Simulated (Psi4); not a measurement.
**Cu2 (SMILES [Cu][Cu]): B3LYP/def2-SVPD**

What is the vertical singlet–triplet gap of Cu2 at B3LYP/def2-SVPD? 

The calculation is run with Psi4 1.11.

15 further runs of the same task are left out: 15 that didn't finish.

## (1) Starting point

Cu2: 2 atoms, total charge 0, spin state singlet. SMILES: `[Cu][Cu]`. The bond length is the measured one.

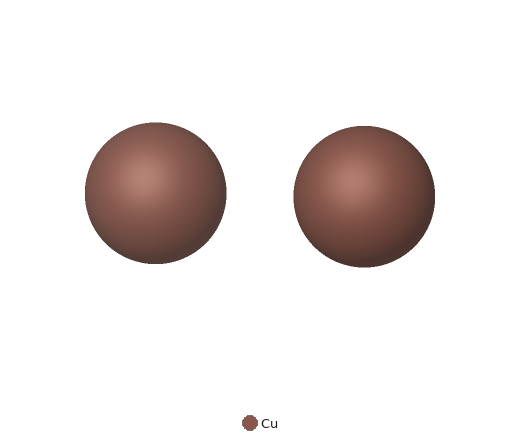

The structure, seen from a chosen angle (copper brown).

## (2) Energy and gradient at B3LYP/def2-SVPD

File cu2.xyz:

```xyz
2
Cu2
Cu     0.000000     0.000000     0.000000
Cu     0.000000     0.000000     2.219700
```

File run.py:

```python
import psi4

psi4.set_memory(1600000000)
psi4.set_num_threads(1)
psi4.set_output_file('psi4.out', False)

with open('cu2.xyz') as f:
    atoms = ''.join(f.readlines()[2:])
geom = psi4.geometry('0 1\n' + atoms + 'symmetry c1')

psi4.set_options({
    'basis': 'def2-SVPD',
    'reference': 'rks',
    'puream': True,
    'e_convergence': 1e-09,
    'd_convergence': 1e-08,
    'scf_type': 'pk',
    'dft_radial_points': 99,
    'dft_spherical_points': 590,
})

result, w = psi4.gradient("B3LYP", molecule=geom, return_wfn=True)
print('gradient / Eh bohr^-1')
print(result.np.round(6))
print(f'energy = {w.energy():.10f} Eh')
```

On the command line:

```console
$ python run.py
```

psi4.out:

```text
Psi4 1.11 release

gradient() will perform analytic gradient computation.

   => Loading Basis Set <=

    Name: DEF2-SVPD
    Role: ORBITAL
    Keyword: BASIS

         ---------------------------------------------------------
                                   SCF
                              RKS Reference
                        1 Threads,   1525 MiB Core
         ---------------------------------------------------------

  ==> Geometry <==

    Molecular point group: c1
    Full point group: D_inf_h

    Geometry (in Angstrom), charge = 0, multiplicity = 1:

       Center              X                  Y                   Z               Mass
    ------------   -----------------  -----------------  -----------------  -----------------
         CU           0.000000000000     0.000000000000    -1.109850000000    62.929597720000
         CU           0.000000000000     0.000000000000     1.109850000000    62.929597720000

  Running in c1 symmetry.

  Rotational constants: A = ************  B =      0.10874  C =      0.10874 [cm^-1]
  Rotational constants: A = ************  B =   3259.89548  C =   3259.89548 [MHz]
  Nuclear repulsion =  200.494676836270656

  Charge       = 0
  Multiplicity = 1
  Electrons    = 58
  Nalpha       = 29
  Nbeta        = 29

  ==> Algorithm <==

  SCF Algorithm Type is PK.
  DIIS enabled.
  MOM disabled.
  Fractional occupation disabled.
  Guess Type is SAD.
  Energy threshold   = 1.00e-09
  Density threshold  = 1.00e-08
  Integral threshold = 1.00e-12

  ==> Primary Basis <==

  Basis Set: DEF2-SVPD
    Blend: DEF2-SVPD
    Number of shells: 24
    Number of basis functions: 68
    Number of Cartesian functions: 78
    Spherical Harmonics?: true
    Max angular momentum: 3

  ==> DFT Potential <==

   => LibXC <=

    Version 7.1.2

   => Composite Functional: B3LYP <=

    B3LYP Hyb-GGA Exchange-Correlation Functional

    Deriv               =              1
    GGA                 =           TRUE
    Meta                =          FALSE

    Exchange Hybrid     =           TRUE
    MP2 Hybrid          =          FALSE

   => Exchange Functionals <=

    0.0800   Slater exchange
    0.7200         Becke 88

   => Exact (HF) Exchange <=

    0.2000               HF

   => Correlation Functionals <=

    0.1900   Vosko, Wilk & Nusair (VWN5_RPA)
    0.8100   Lee, Yang & Parr

   => LibXC Density Thresholds  <==

    XC_HYB_GGA_XC_B3LYP:  1.00E-15

   => Molecular Quadrature <=

    Radial Scheme          =       TREUTLER
    Pruning Scheme         =           NONE
    Nuclear Scheme         =       TREUTLER

    Blocking Scheme        =         OCTREE
    BS radius alpha        =              1
    Pruning alpha          =              1
    Radial Points          =             99
    Spherical Points       =            590
    Total Points           =         109916
    Total Blocks           =            972
    Max Points             =            255
    Max Functions          =             63
    Weights Tolerance      =       1.00E-15

  ==> Integral Setup <==

  Using in-core PK algorithm.
   Calculation information:
      Number of atoms:                   2
      Number of AO shells:              24
      Number of primitives:             60
      Number of atomic orbitals:        78
      Number of basis functions:        68

      Integral cutoff                 1.00e-12
      Number of threads:                 1

  Performing in-core PK
  Using 5506062 doubles for integral storage.
  We computed 40598 shell quartets total.
  Whereas there are 45150 unique shell quartets.

  ==> DiskJK: Disk-Based J/K Matrices <==

    J tasked:                  Yes
    K tasked:                  Yes
    wK tasked:                  No
    Memory [MiB]:              990
    Schwarz Cutoff:          1E-12

  Cached 100.0% of DFT collocation blocks in 0.150 [GiB].

  Minimum eigenvalue in the overlap matrix is 2.1208038168E-03.
  Reciprocal condition number of the overlap matrix is 5.8553831072E-04.
    Using symmetric orthogonalization.

  ==> Pre-Iterations <==

  SCF Guess: Superposition of Atomic Densities via on-the-fly atomic UHF (no occupation information).

   -------------------------
    Irrep   Nso     Nmo
   -------------------------
     A         68      68
   -------------------------
    Total      68      68
   -------------------------

  ==> Iterations <==

                        Total Energy        Delta E     RMS |[F,P]|

   @RKS iter SAD: -3275.43092093618088   -3.27543e+03   0.00000e+00
   @RKS iter   1: -3276.52129683600424   -1.09038e+00   4.32845e-02 DIIS/ADIIS
   @RKS iter   2: -3207.86104279697565    6.86603e+01   9.20586e-02 DIIS/ADIIS
   @RKS iter   3: -3278.78771525854063   -7.09267e+01   4.00321e-02 DIIS/ADIIS
   @RKS iter   4: -3280.60056464035324   -1.81285e+00   5.99579e-03 DIIS/ADIIS
   @RKS iter   5: -3280.64641246152041   -4.58478e-02   1.42728e-03 DIIS/ADIIS
   @RKS iter   6: -3280.64901825920924   -2.60580e-03   1.77131e-04 DIIS/ADIIS
   @RKS iter   7: -3280.64908751569828   -6.92565e-05   7.81337e-05 DIIS
   @RKS iter   8: -3280.64910036580841   -1.28501e-05   9.18732e-06 DIIS
   @RKS iter   9: -3280.64910052623418   -1.60426e-07   1.10394e-06 DIIS
   @RKS iter  10: -3280.64910052957657   -3.34239e-09   2.59590e-07 DIIS
   @RKS iter  11: -3280.64910052966707   -9.04947e-11   2.06652e-08 DIIS
   @RKS iter  12: -3280.64910052966707    0.00000e+00   9.33766e-10 DIIS
  Energy and wave function converged.

  ==> Post-Iterations <==

   Electrons on quadrature grid:
      Ntotal   =   58.0000004133 ; deviation = 4.133e-07

    Orbital Energies [Eh]
    ---------------------

    Doubly Occupied:

       1A   -322.975351     2A   -322.975320     3A    -38.777438
       4A    -38.777411     5A    -33.996633     6A    -33.996633
       7A    -33.994445     8A    -33.994445     9A    -33.994426
      10A    -33.994426    11A     -4.238204    12A     -4.237493
      13A     -2.740406    14A     -2.734718    15A     -2.730699
      16A     -2.730699    17A     -2.730185    18A     -2.730185
      19A     -0.262038    20A     -0.245400    21A     -0.245400
      22A     -0.225279    23A     -0.225279    24A     -0.218875
      25A     -0.218875    26A     -0.211449    27A     -0.211449
      28A     -0.208010    29A     -0.197746

    Virtual:

      30A     -0.081255    31A     -0.021585    32A     -0.021585
      33A      0.002240    34A      0.044395    35A      0.044395
      36A      0.078222    37A      0.094253    38A      0.112212
      39A      0.186134    40A      0.190810    41A      0.190810
      42A      0.263956    43A      0.263956    44A      0.459815
      45A      0.954981    46A      0.954981    47A      1.034648
      48A      1.034648    49A      1.082942    50A      1.117904
      51A      1.117905    52A      1.318893    53A      1.318893
      54A      1.720244    55A      5.837021    56A      5.837021
      57A      5.837087    58A      5.838987    59A      5.838987
      60A      5.839103    61A      5.839104    62A      5.839146
      63A      5.839148    64A      5.843684    65A      5.843684
      66A      5.843687    67A      5.843687    68A      5.859426

    Final Occupation by Irrep:
              A
    DOCC [    29 ]
    NA   [    29 ]
    NB   [    29 ]

  @RKS Final Energy: -3280.64910052966707

   => Energetics <=

    Nuclear Repulsion Energy =            200.4946768362706564
    One-Electron Energy =               -4976.4407955822134682
    Two-Electron Energy =                1603.5719294269219972
    DFT Exchange-Correlation Energy =    -108.2749112106462661
    Empirical Dispersion Energy =           0.0000000000000000
    VV10 Nonlocal Energy =                  0.0000000000000000
    Total Energy =                      -3280.6491005296670664

Computation Completed

Properties will be evaluated at   0.000000,   0.000000,   0.000000 [a0]

Properties computed using the SCF density matrix

 Multipole Moments:

 ------------------------------------------------------------------------------------
     Multipole            Electronic (a.u.)      Nuclear  (a.u.)        Total (a.u.)
 ------------------------------------------------------------------------------------

 L = 1.  Multiply by 2.5417464519 to convert [e a0] to [Debye]
 Dipole X            :          0.0000000            0.0000000            0.0000000
 Dipole Y            :         -0.0000000            0.0000000           -0.0000000
 Dipole Z            :         -0.0000000            0.0000000           -0.0000000
 Magnitude           :                                                    0.0000000

 ------------------------------------------------------------------------------------

	total time  =          3 seconds =       0.05 minutes

         ------------------------------------------------------------
                                   SCF GRAD
         ------------------------------------------------------------

  ==> Geometry <==

    Molecular point group: c1
    Full point group: D_inf_h

    Geometry (in Angstrom), charge = 0, multiplicity = 1:

       Center              X                  Y                   Z               Mass
    ------------   -----------------  -----------------  -----------------  -----------------
         CU           0.000000000000     0.000000000000    -1.109850000000    62.929597720000
         CU           0.000000000000     0.000000000000     1.109850000000    62.929597720000

  Nuclear repulsion =  200.494676836270656

  ==> Basis Set <==

  Basis Set: DEF2-SVPD
    Blend: DEF2-SVPD
    Number of shells: 24
    Number of basis functions: 68
    Number of Cartesian functions: 78
    Spherical Harmonics?: true
    Max angular momentum: 3

  ==> DirectJKGrad: Integral-Direct SCF Gradients <==

    Gradient:                    1
    J tasked:                  Yes
    K tasked:                  Yes
    wK tasked:                  No
    Integrals threads:           1
    Schwarz Cutoff:          1E-12

  ==> DFT Potential <==

   => LibXC <=

    Version 7.1.2

   => Composite Functional: B3LYP <=

    B3LYP Hyb-GGA Exchange-Correlation Functional

    Deriv               =              1
    GGA                 =           TRUE
    Meta                =          FALSE

    Exchange Hybrid     =           TRUE
    MP2 Hybrid          =          FALSE

   => Exchange Functionals <=

    0.0800   Slater exchange
    0.7200         Becke 88

   => Exact (HF) Exchange <=

    0.2000               HF

   => Correlation Functionals <=

    0.1900   Vosko, Wilk & Nusair (VWN5_RPA)
    0.8100   Lee, Yang & Parr

   => LibXC Density Thresholds  <==

    XC_HYB_GGA_XC_B3LYP:  1.00E-15

   => Molecular Quadrature <=

    Radial Scheme          =       TREUTLER
    Pruning Scheme         =           NONE
    Nuclear Scheme         =       TREUTLER

    Blocking Scheme        =         OCTREE
    BS radius alpha        =              1
    Pruning alpha          =              1
    Radial Points          =             99
    Spherical Points       =            590
    Total Points           =         109916
    Total Blocks           =            972
    Max Points             =            255
    Max Functions          =             63
    Weights Tolerance      =       1.00E-15

  -Total Gradient:
     Atom            X                  Y                   Z
    ------   -----------------  -----------------  -----------------
       1       -0.000000000000    -0.000000000000     0.001441083624
       2       -0.000000000000     0.000000000001    -0.001441083624

	total time  =          2 seconds =       0.03 minutes
```

Standard output:

```text
gradient / Eh bohr^-1
[[-0.       -0.        0.001441]
 [-0.        0.       -0.001441]]
energy = -3280.6491005297 Eh
```

Wall time 6.3 s (1 thread of Intel Xeon Platinum 8488C (Sapphire Rapids), shared host); peak memory 0.41 GiB.

(Part 1 of 2 ends here.)
